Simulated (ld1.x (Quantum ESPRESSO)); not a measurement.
# Tb: generating and testing a PAW potential

Aim: build the potential from the settings below, then test how well it stands in for the atom: other configurations, scattering, ghost states and the plane-wave cutoff that it needs.

Method: ld1.x (Quantum ESPRESSO) 7.5, PBE, scalar-relativistic.

**1. The design**

Typed settings, in words:

```
element                 : terbium (Tb, Z = 65)
type                    : PAW
frozen core             : [Kr] 4d10
valence charge          : 19
reference configuration : 4f9 5s2 5p6 5d0 6s1.5 6p0 (charge +0.5)
partial waves           : 5s (bound): rcut 1.70, rcutus 1.90 bohr; 6s (bound): rcut 1.70, rcutus 1.90 bohr; 5p (bound): rcut 2.55, rcutus 3.05 bohr; 6p (bound, empty): rcut 2.55, rcutus 3.05 bohr; 5d (bound, empty): rcut 2.40, rcutus 3.05 bohr; 5d channel at 2 Ry: rcut 2.40, rcutus 3.05 bohr; 4f (bound): rcut 1.40, rcutus 1.50 bohr; 4f channel at 0.7 Ry: rcut 1.40, rcutus 1.50 bohr
local potential         : all-electron potential smoothed inside 2.40 bohr (lloc = -1)
core correction         : not asked for
augmentation charge     : PSQ, inside the norm-conserving radii
```

**2. The generation run**

Contents of Tb.in:

```
 &input
   title='Tb', zed=65., rel=1, dft='PBE', iswitch=3,
   config='[Xe] 4f9 5d0 6s1.5 6p0',
   nld=4, rlderiv=3.30, eminld=-6.0, emaxld=5.0, deld=0.02
 /
 &inputp
   pseudotype=3, lpaw=.true., tm=.true., lloc=-1, rcloc=2.40,
   nlcc=.false.,
   which_augfun='PSQ', rmatch_augfun_nc=.true.,
   file_pseudopw='Tb.UPF', file_wfcaegen='ae.wfc', file_wfcncgen='nc.wfc', file_beta='beta', file_chi='chi', file_wfcusgen='us.wfc'
 /
8
5S  1  0   2.00   0.00  1.70  1.90  0.0
6S  2  0   1.50   0.00  1.70  1.90  0.0
5P  2  1   6.00   0.00  2.55  3.05  0.0
6P  3  1   0.00   0.00  2.55  3.05  0.0
5D  3  2   0.00   0.00  2.40  3.05  0.0
5D  3  2   0.00   2.00  2.40  3.05  0.0
4F  4  3   9.00   0.00  1.40  1.50  0.0
4F  4  3   0.00   0.70  1.40  1.50  0.0
 &test
   configts(1)='4f9 5s2 5p6 5d0 6s1.5 6p0'
 /
```

The run is started by

```bash
$ ld1.x < Tb.in > Tb.out
```

The output, Tb.out (without the banner and most projector matrices):

```text
     Program LD1 v.7.5
     --------------------------- All-electron run ----------------------------

     Tb
     scalar relativistic calculation

     atomic number is 65.00
     dft =PBE   lsd =0 sic =0 latt =0  beta=0.20 tr2=1.0E-14
     Exchange-correlation= PBE
                           (   1   4   3   4   0   0   0)
     mesh =1263 r(mesh) =  99.54529 a.u. xmin = -7.00 dx = 0.01250
     1 Ry =  13.60569312 eV, c = 137.03599908

     n l     nl                  e(Ry)          e(Ha)          e(eV)
     1 0     1S 1( 2.00)     -3812.0288     -1906.0144    -51865.2939
     2 0     2S 1( 2.00)      -632.0929      -316.0465     -8600.0625
     2 1     2P 1( 6.00)      -561.6507      -280.8253     -7641.6466
     3 0     3S 1( 2.00)      -140.3661       -70.1831     -1909.7781
     3 1     3P 1( 6.00)      -118.6462       -59.3231     -1614.2640
     4 0     4S 1( 2.00)       -27.9770       -13.9885      -380.6464
     4 1     4P 1( 6.00)       -20.8280       -10.4140      -283.3797
     3 2     3D 1(10.00)       -90.3654       -45.1827     -1229.4836
     5 0     5S 1( 2.00)        -3.7144        -1.8572       -50.5372
     5 1     5P 1( 6.00)        -2.0491        -1.0245       -27.8789
     4 2     4D 1(10.00)       -11.0201        -5.5101      -149.9361
     4 3     4F 1( 9.00)        -0.4449        -0.2224        -6.0530
     5 2     5D 1( 0.00)        -0.2931        -0.1465        -3.9874
     6 0     6S 1( 1.50)        -0.4511        -0.2256        -6.1381
     6 1     6P 1( 0.00)        -0.2347        -0.1174        -3.1939

     final scf error:  9.4E-15 reached in  34 iterations

     Etot =  -23417.709843 Ry,  -11708.854922 Ha, -318614.173770 eV

     Ekin =   25206.805689 Ry,   12603.402844 Ha,  342956.062813 eV
     Encl =  -57217.857676 Ry,  -28608.928838 Ha, -778488.612689 eV
     Eh   =    9104.950731 Ry,    4552.475365 Ha,  123879.165542 eV
     Exc  =    -511.608587 Ry,    -255.804294 Ha,   -6960.789436 eV

     normalization and overlap integrals

     s(1S/1S) =  1.000000  <r> =   0.0215  <r2> =    0.0006  r(max) =   0.0136
     s(2S/2S) =  1.000000  <r> =   0.0915  <r2> =    0.0099  r(max) =   0.0772
     s(2P/2P) =  1.000000  <r> =   0.0809  <r2> =    0.0080  r(max) =   0.0632
     s(3S/3S) =  1.000000  <r> =   0.2393  <r2> =    0.0655  r(max) =   0.2205
     s(3P/3P) =  1.000000  <r> =   0.2381  <r2> =    0.0657  r(max) =   0.2150
     s(4S/4S) =  1.000000  <r> =   0.5414  <r2> =    0.3309  r(max) =   0.5031
     s(4P/4P) =  1.000000  <r> =   0.5736  <r2> =    0.3743  r(max) =   0.5289
     s(3D/3D) =  1.000000  <r> =   0.2165  <r2> =    0.0551  r(max) =   0.1761
     s(5S/5S) =  1.000000  <r> =   1.3267  <r2> =    1.9826  r(max) =   1.1772
     s(5P/5P) =  1.000000  <r> =   1.5718  <r2> =    2.8157  r(max) =   1.3507
     s(4D/4D) =  1.000000  <r> =   0.6238  <r2> =    0.4518  r(max) =   0.5491
     s(4F/4F) =  1.000000  <r> =   0.9064  <r2> =    1.1447  r(max) =   0.5561
     s(5D/5D) =  1.000000  <r> =   3.0447  <r2> =   11.4657  r(max) =   2.0660
     s(6S/6S) =  1.000000  <r> =   3.9450  <r2> =   17.6042  r(max) =   3.4063
     s(6P/6P) =  1.000000  <r> =   5.2872  <r2> =   31.7224  r(max) =   4.4844

     ------------------------ End of All-electron run ------------------------

     --------------------- Generating PAW atomic setup --------------------

      Generating local potential from pseudized AE potential:
      Matching radius rcloc =   2.4000

      Local pseudo, rcloc= 2.400 Estimated cut-off energy=     4.24 Ry

      Computing core charge for PAW:

       r > 0.79 : true rho core
       r < 0.79 : rho core = a sin(br)/r    a=  46.21  b=   3.33

      Integrated core pseudo-charge :  14.76
      Wfc-us  5S rcutus= 1.917  Estimated cut-off energy=    14.56 Ry
      Wfc-us  6S rcutus= 1.917  Estimated cut-off energy=    28.21 Ry
      Wfc-us  5P rcutus= 3.082  Estimated cut-off energy=     9.29 Ry
      Wfc-us  6P rcutus= 3.082  Estimated cut-off energy=    17.49 Ry
      Wfc-us  5D rcutus= 3.082  Estimated cut-off energy=    11.99 Ry
      Wfc-us  5D rcutus= 3.082  Estimated cut-off energy=    11.12 Ry
      Wfc-us  4F rcutus= 1.493  Estimated cut-off energy=    71.43 Ry
      Wfc-us  4F rcutus= 1.493  Estimated cut-off energy=   112.59 Ry

     Required augmentation: PSQ   radius:    3.050000

     Q pseudized with Bessel functions
     Expected ecutrho=     308.2309 due to l1=  3   l2=  3

     Estimated PAW energy = -728.290065 Ryd

     The PAW screened D coefficients
     3.27073     1.18889     0.00000     0.00000     0.00000     0.00000
     0.00000     0.00000
     1.18889     0.38761     0.00000     0.00000     0.00000     0.00000
     0.00000     0.00000
     0.00000     0.00000    -1.30711     0.51139     0.00000     0.00000
     0.00000     0.00000
     0.00000     0.00000     0.51139     0.30227     0.00000     0.00000
     0.00000     0.00000
     0.00000     0.00000     0.00000     0.00000    -0.10964    -0.01295
     0.00000     0.00000
     0.00000     0.00000     0.00000     0.00000    -0.01295     0.30120
     0.00000     0.00000
     0.00000     0.00000     0.00000     0.00000     0.00000     0.00000
    -3.05091    -1.97320
     0.00000     0.00000     0.00000     0.00000     0.00000     0.00000
    -1.97320    -1.97914

     The PAW descreened D coefficients (US)
    -0.98770    -0.47031     0.00000     0.00000     0.00000     0.00000
     0.00000     0.00000
    -0.47031    -0.11190     0.00000     0.00000     0.00000     0.00000
     0.00000     0.00000
     0.00000     0.00000     3.28194     0.00708     0.00000     0.00000
     0.00000     0.00000
     0.00000     0.00000     0.00708    -4.18560     0.00000     0.00000
     0.00000     0.00000
     0.00000     0.00000     0.00000     0.00000    -0.00795     0.68587
     0.00000     0.00000
     0.00000     0.00000     0.00000     0.00000     0.68587     1.78839
     0.00000     0.00000
     0.00000     0.00000     0.00000     0.00000     0.00000     0.00000
    12.93163     3.53575
     0.00000     0.00000     0.00000     0.00000     0.00000     0.00000
     3.53575     0.55830

     ------------------- End of pseudopotential generation -------------------

     [... the all-electron block is printed once more ...]


     Computing logarithmic derivative in   3.30152
     Computing logarithmic derivative in   3.30152
     Computing the partial wave expansion
     R is outside the sphere for l=    0 j= 0.00
     R is outside the sphere for l=    0 j= 0.00
     R is outside the sphere for l=    1 j= 0.00
     R is outside the sphere for l=    1 j= 0.00
     R is outside the sphere for l=    2 j= 0.00
     R is outside the sphere for l=    2 j= 0.00
     R is outside the sphere for l=    3 j= 0.00
     R is outside the sphere for l=    3 j= 0.00

     ---------------------- Testing the pseudopotential ----------------------

     Tb
     scalar relativistic calculation

     atomic number is 65.00   valence charge is 19.00
     dft = SLA  PW   PBX  PBC   lsd =0 sic =0 latt =0  beta=0.20 tr2=1.0E-14
     mesh =1263 r(mesh) =  99.54529 xmin = -7.00 dx = 0.01250

     n l     nl             e AE (Ry)        e PS (Ry)    De AE-PS (Ry)
     4 3     4F   1( 9.00)       -0.44488       -0.44479       -0.00009
     1 0     5S   1( 2.00)       -3.71441       -3.71442        0.00001
     2 1     5P   1( 6.00)       -2.04906       -2.04906        0.00000
     3 2     5D   1( 0.00)       -0.29307       -0.29309        0.00002
     2 0     6S   1( 1.50)       -0.45114       -0.45115        0.00001
     3 1     6P   1( 0.00)       -0.23475       -0.23478        0.00003

     eps = 6.4E-15  iter = 15

     Etot =  -23417.709843 Ry,  -11708.854922 Ha, -318614.173770 eV
     Etotps =  -728.290066 Ry,    -364.145033 Ha,   -9908.891137 eV

     Ekin =     492.661712 Ry,     246.330856 Ha,    6703.004062 eV
     Encl =    -949.633652 Ry,    -474.816826 Ha,  -12920.424054 eV
     Ehrt =     240.290368 Ry,     120.145184 Ha,    3269.317012 eV
     Ecxc =    -511.608493 Ry,    -255.804247 Ha,   -6960.788158 eV

     ---------------------- End of pseudopotential test ----------------------
```

Run time: 2.7 s. Hardware: 1 thread of Neoverse-V1, shared host. This counts the later configuration tests of the new file too.

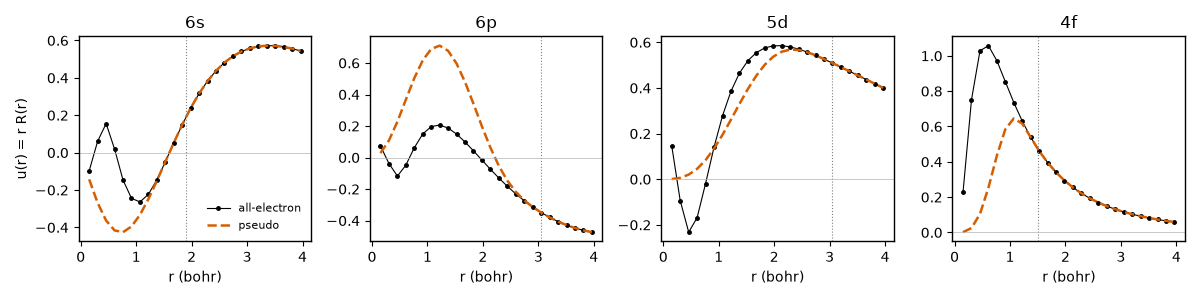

Bound waves of the atom and their pseudo partners (6s, 6p, 5d, 4f), with the matching radii dotted. The curves join 26 sampled radii, too few to resolve the innermost nodes.

**3. Configuration tests**

Contents of Tb.test.in:

```
 &input
   title='Tb', zed=65., rel=1, dft='PBE', iswitch=2,
   config='[Xe] 4f9 5d0 6s1.5 6p0'
 /
 &test
   file_pseudo='Tb.UPF', nconf=8,
   configts(1)='4f9 5s2 5p6 5d0 6s1.5 6p0',
   configts(2)='4f9 5s2 5p6 5d0 6s2 6p0',
   configts(3)='4f9 5s2 5p6 5d0 6s1 6p0',
   configts(4)='4f9 5s2 5p6 5d0 6s0 6p0',
   configts(5)='4f9 5s2 5p6 5d0 6s0 6p1',
   configts(6)='4f7 5s2 5p6 5d0 6s0 6p0',
   configts(7)='4f8 5s2 5p6 5d1 6s2 6p0',
   configts(8)='4f9 5s2 5p6 5d0 6s1 6p1'
 /
```

The run is started by

```bash
$ ld1.x < Tb.test.in > Tb.test.out
```

Tb.test.out, the pseudopotential blocks:

```text
     ---------------------- Testing the pseudopotential ----------------------

     Tb
     scalar relativistic calculation

     atomic number is 65.00   valence charge is 19.00
     dft =SLA  PW   PBX  PBC   lsd =0 sic =0 latt =0  beta=0.20 tr2=1.0E-14
     mesh =1263 r(mesh) =  99.54529 xmin = -7.00 dx = 0.01250

     n l     nl             e AE (Ry)        e PS (Ry)    De AE-PS (Ry)
     4 3     4F   1( 9.00)       -0.44488       -0.44479       -0.00009
     1 0     5S   1( 2.00)       -3.71441       -3.71442        0.00001
     2 1     5P   1( 6.00)       -2.04906       -2.04906        0.00000
     3 2     5D   1( 0.00)       -0.29307       -0.29309        0.00002
     2 0     6S   1( 1.50)       -0.45114       -0.45115        0.00001
     3 1     6P   1( 0.00)       -0.23475       -0.23478        0.00003

     eps = 6.1E-15  iter = 15

     Etot =  -23417.709843 Ry,  -11708.854922 Ha, -318614.173770 eV
     Etotps =  -728.290066 Ry,    -364.145033 Ha,   -9908.891140 eV

     Ekin =     492.661711 Ry,     246.330856 Ha,    6703.004057 eV
     Encl =    -949.633652 Ry,    -474.816826 Ha,  -12920.424052 eV
     Ehrt =     240.290368 Ry,     120.145184 Ha,    3269.317013 eV
     Ecxc =    -511.608493 Ry,    -255.804247 Ha,   -6960.788157 eV

     ---------------------- End of pseudopotential test ----------------------

     ---------------------- Testing the pseudopotential ----------------------

     Tb
     [...]
     n l     nl             e AE (Ry)        e PS (Ry)    De AE-PS (Ry)
     4 3     4F   1( 9.00)       -0.22265       -0.22264       -0.00001
     1 0     5S   1( 2.00)       -3.48997       -3.48971       -0.00026
     2 1     5P   1( 6.00)       -1.82491       -1.82471       -0.00020
     3 2     5D   1( 0.00)       -0.09556       -0.09552       -0.00004
     2 0     6S   1( 2.00)       -0.27228       -0.27229        0.00001
     3 1     6P   1( 0.00)       -0.08613       -0.08694        0.00081

     eps = 2.9E-15  iter = 16

     Etot =  -23417.890058 Ry,  -11708.945029 Ha, -318616.625721 eV
     Etotps =  -728.470330 Ry,    -364.235165 Ha,   -9911.343765 eV
     dEtot_ae =      -0.180215 Ry
     dEtot_ps =      -0.180265 Ry,   Delta E=       0.000050 Ry

     [...]
     ---------------------- End of pseudopotential test ----------------------

     ---------------------- Testing the pseudopotential ----------------------

     Tb
     [...]
     n l     nl             e AE (Ry)        e PS (Ry)    De AE-PS (Ry)
     4 3     4F   1( 9.00)       -0.68946       -0.68986        0.00040
     1 0     5S   1( 2.00)       -3.96157       -3.96238        0.00081
     2 1     5P   1( 6.00)       -2.29533       -2.29595        0.00062
     3 2     5D   1( 0.00)       -0.51132       -0.51167        0.00035
     2 0     6S   1( 1.00)       -0.64230       -0.64239        0.00009
     3 1     6P   1( 0.00)       -0.39677       -0.39817        0.00140

     eps = 3.9E-15  iter = 17

     Etot =  -23417.437082 Ry,  -11708.718541 Ha, -318610.462666 eV
     Etotps =  -728.017192 Ry,    -364.008596 Ha,   -9905.178497 eV
     dEtot_ae =       0.272761 Ry
     dEtot_ps =       0.272874 Ry,   Delta E=      -0.000113 Ry

     [...]
     ---------------------- End of pseudopotential test ----------------------

     ---------------------- Testing the pseudopotential ----------------------

     Tb
     [...]
     n l     nl             e AE (Ry)        e PS (Ry)    De AE-PS (Ry)
     4 3     4F   1( 9.00)       -1.23653       -1.24066        0.00414
     1 0     5S   1( 2.00)       -4.51437       -4.51943        0.00506  !
     2 1     5P   1( 6.00)       -2.84375       -2.84762        0.00388
     3 2     5D   1( 0.00)       -0.99868       -1.00125        0.00256
     2 0     6S   1( 0.00)       -1.05344       -1.05434        0.00090
     3 1     6P   1( 0.00)       -0.73916       -0.75932        0.02015  !

     eps = 9.9E-15  iter = 13

     Etot =  -23416.590081 Ry,  -11708.295041 Ha, -318598.938634 eV
     Etotps =  -727.169512 Ry,    -363.584756 Ha,   -9893.645226 eV
     dEtot_ae =       1.119762 Ry
     dEtot_ps =       1.120554 Ry,   Delta E=      -0.000792 Ry

     [...]
     ---------------------- End of pseudopotential test ----------------------

     ---------------------- Testing the pseudopotential ----------------------

     Tb
     [...]
     n l     nl             e AE (Ry)        e PS (Ry)    De AE-PS (Ry)
     4 3     4F   1( 9.00)       -0.78596       -0.75295       -0.03301  !
     1 0     5S   1( 2.00)       -4.06137       -4.03073       -0.03064  !
     2 1     5P   1( 6.00)       -2.39304       -2.36393       -0.02911  !
     3 2     5D   1( 0.00)       -0.58532       -0.56880       -0.01651  !
     2 0     6S   1( 0.00)       -0.69782       -0.68730       -0.01052  !
     3 1     6P   1( 1.00)       -0.44853       -0.44729       -0.00124

     eps = 1.6E-15  iter = 23

     Etot =  -23417.189516 Ry,  -11708.594758 Ha, -318607.094359 eV
     Etotps =  -727.774010 Ry,    -363.887005 Ha,   -9901.869837 eV
     dEtot_ae =       0.520327 Ry
     dEtot_ps =       0.516056 Ry,   Delta E=       0.004271 Ry

     [...]
     ---------------------- End of pseudopotential test ----------------------
```

3 tests gave no usable energy difference (4f7 5s2 5p6 5d0 6s0 6p0; 4f8 5s2 5p6 5d1 6s2 6p0; 4f9 5s2 5p6 5d0 6s1 6p1); the test run stopped with "negative rho".

Excitation and ionisation energies from 4f9 5s2 5p6 5d0 6s1.5 6p0, with the error of the potential.

```csv
valence configuration,charge,ΔE all-electron (eV),error AE − PS (meV)
4f9 5s2 5p6 5d0 6s2 6p0,0,-2.452,+0.7
4f9 5s2 5p6 5d0 6s1 6p0,+1,3.711,-1.5
4f9 5s2 5p6 5d0 6s0 6p0,+2,15.235,-11
4f9 5s2 5p6 5d0 6s0 6p1,+1,7.079,+58
```

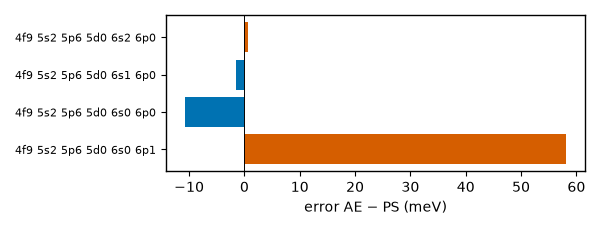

Error of the potential in each test configuration.

**4. Does it scatter like the atom?**

Taken from the files of the generation run. The phase is arctan(r·u′/u) with u = r·R, unwrapped, with energies in Ry. A pole is an energy at which the radial function vanishes at the test radius. The pseudo phase is shifted by a multiple of π to meet the all-electron one at the reference energy. Levels narrower than the energy grid can be missing from the poles. Left out: s, p, where the overlap operator is not positive , so their phases aren't trusted. The last column is the largest difference on the grid between −1 and +1 Ry.

| channel | radius (bohr) | reference (Ry) | poles AE | poles PS | window around the reference with phases within 0.05 rad (Ry) | largest difference near zero (rad) |
| --- | --- | --- | --- | --- | --- | --- |
| d | 3.30 | -0.29 | 0.21, 4.29 | 0.21, 3.92 | below 4.3 | 0.004 |
| f | 3.30 | -0.44 | -0.42, 2.57 | -0.42, 2.58 | below 4.2 | 0.000 |

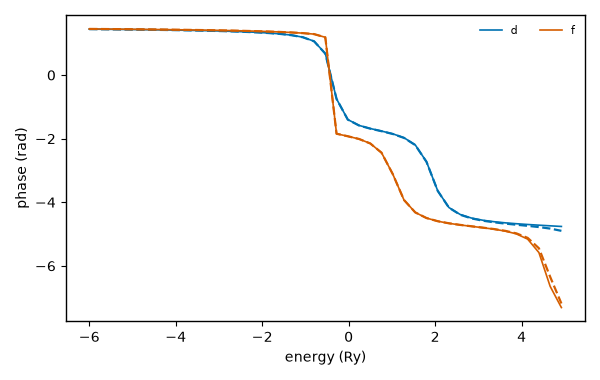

Phases by channel: all-electron solid, pseudo dashed.

**5. Cutoff and ghost test in a Bessel basis**

This step uses the generator's waves and projectors in a separate script. Basis: spherical Bessel functions vanishing at 20 bohr, q² up to the cutoff; potential fixed at the reference.

No cutoffs are read. The overlap operator is not positive in s, p (lowest eigenvalue -4.223), so the test is not defined there. The ghost test is not conclusive.

**6. Results**

| quantity | value |
| --- | --- |
| cutoffs | not determined |
| bound ghosts | not determined |
| largest test error (AE − PS) | +58 meV, for 4f9 5s2 5p6 5d0 6s0 6p1 (3 tests unsolved) |
| largest phase difference near zero energy, channels read | 0.004 rad |
| lowest eigenvalue of the overlap (Bessel basis) | -4.223 (p) |
| density cutoff estimated by the generator | 308 Ry |

What this shows: The overlap operator is not positive definite in s, p, so a plane-wave run would break down once the basis is large enough. By total energies transferability is fair where solved: the largest error is 58 meV on 7.1 eV, for 4f9 5s2 5p6 5d0 6s0 6p1. The test run broke off, so later configurations gave nothing; the verdict rests on few tests. No cutoffs are read. Ghosts could not be judged. Near zero energy the phases of the channels with partial waves that could be evaluated agree within 0.004 rad. These are tests on the free atom; a crystal test is still owed.
